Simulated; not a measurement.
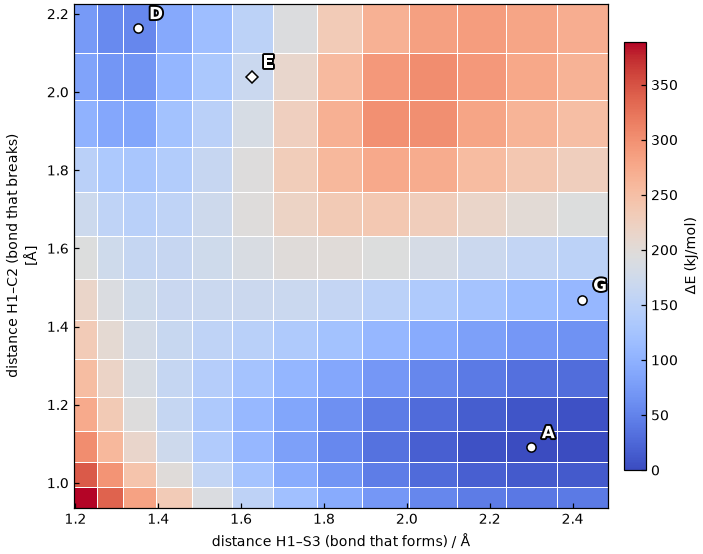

The reacting system CH3S (one molecule; an intramolecular 1,2-shift), spin multiplicity 2. 
- Coordinates scanned: (1) distance H1–S3 (bond that forms); (2) distance H1–C2 (bond that breaks).
- Relaxed at each point: all other coordinates.
- Grid: 13 × 13 points.
- Points are written as (first, second).
- Energies: kJ/mol, counted from the lowest grid point.
- Energies and slopes of some neighbouring points disagree (a jump in structure or state, or too coarse a mesh).
- Computed with UKS PBE0-D4/def2-SVP.

The picture shows one coloured cell a grid point, lettered points.

Rank the lettered points by energy, lowest first.

Answer. A (0 kJ/mol), D (53 kJ/mol), G (107 kJ/mol), E (168 kJ/mol).

The run behind this (5 atoms in its input) took 20 min (wall time) on one thread of Arm Neoverse V2. The host was shared, and the program was a development build.
